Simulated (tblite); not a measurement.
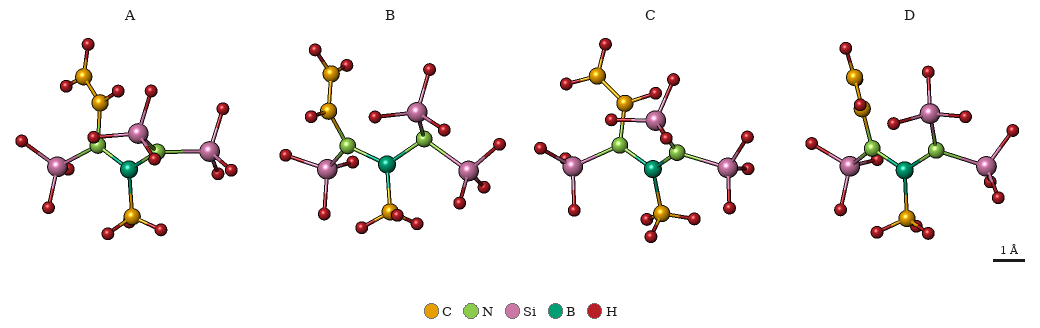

4 geometries from one relaxation of C$_{3}$H$_{15}$BN$_{2}$Si$_{3}$, in shuffled order. Style: ball-and-stick. Shown at a tilt.

Computed with GFN2-xTB geometry optimisation, gas phase (tblite 0.8.0). 

Question: Order the frames from highest to lowest energy.

Answer: B, D, A, C. They are steps 0, 104, 156, 298, at +37.0 kcal/mol, +4.72 kcal/mol, +1.50 kcal/mol relative to the last. After 298 geometry steps the energy has fallen by 37.0 kcal/mol. The largest move after the best rigid fit is that of an H atom, 3.22 Å. Largest moves by element: H 3.22 Å, C 1.44 Å, Si 1.09 Å, N 0.82 Å, B 0.25 Å. Near-neighbour distances that change, for instance: B–N 1.517 → 1.431 Å, B–N 1.525 → 1.445 Å, N–Si 1.813 → 1.748 Å, C–N 1.435 → 1.387 Å. Among the angles between lasting bonds that change: Si–N–Si 104.4° → 117.3°, B–N–Si 111.2° → 121.2°, B–N–Si 112.0° → 121.1°. Among other motions, groups turn about B–C by about 105°, B–N by about 90°, C–N by about 80°.

Time and hardware: the GFN2-xTB geometry optimisation behind this (24 atoms in its input) took 6.5 s (wall time) on one thread of Arm Neoverse N1, with a peak memory of 0.19 GiB. The host was shared, so the time is rough.
